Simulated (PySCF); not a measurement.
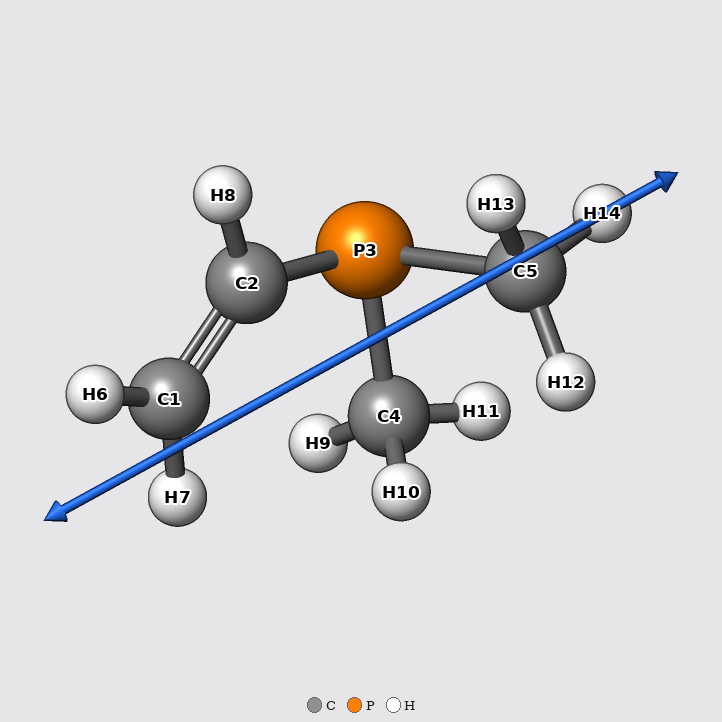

The double arrow shows the direction of the transition dipole to excited singlet state 1 (its length means nothing). Geometry: a distorted geometry made from a computed GFN2-xTB structure, not a minimum. Level of theory: TDDFT B3LYP/def2-SVPD, vertical, gas phase, core orbitals frozen in the response (PySCF 2.14.0).

### How is the transition polarised?

Close to the long direction C1···C5.

### Where does the transition lie, and how strong is it?

4.87 eV (255 nm), oscillator strength 0.17, mainly HOMO → LUMO (weight 0.86); transition dipole 3.05 D.

Time and hardware: the TDDFT B3LYP/def2-SVPD run behind this (14 atoms in its input) took 14 s on one thread of Arm Neoverse V2, with a peak memory of 0.73 GiB. The host was shared with other jobs.
